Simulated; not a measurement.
# K on the Cr(110) surface

K atoms on one face of a Cr(110) slab of four planes, one for every four atoms of the outermost plane. The atoms were relaxed with PBEsol. Deeper planes are drawn paler.

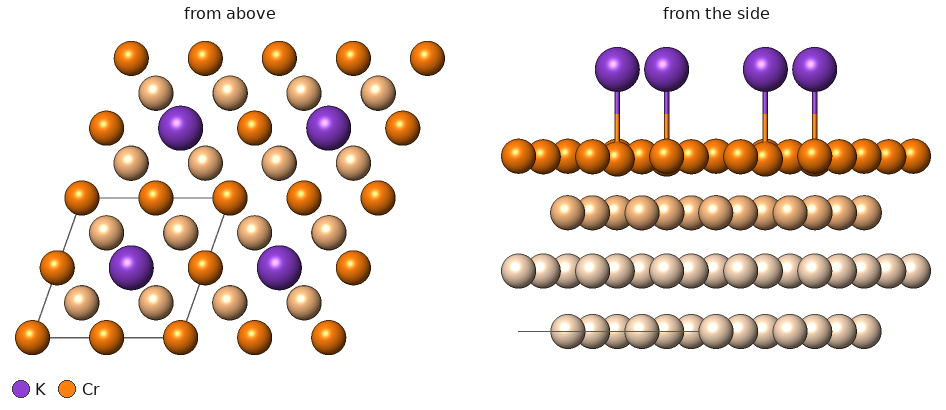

Each K sits on top of one atom, 2.96 Å above the outermost plane of Cr, with K–Cr distances of 3.02 Å. Whether another site would be lower in energy isn't told by this run.

Measured cost: 8.4 min on 4 threads of Arm Neoverse V1, shared host (relaxation of atoms and DOS, PBEsol, KCr16, 17 atoms, k-mesh 7×7×1, cutoff 420 eV).
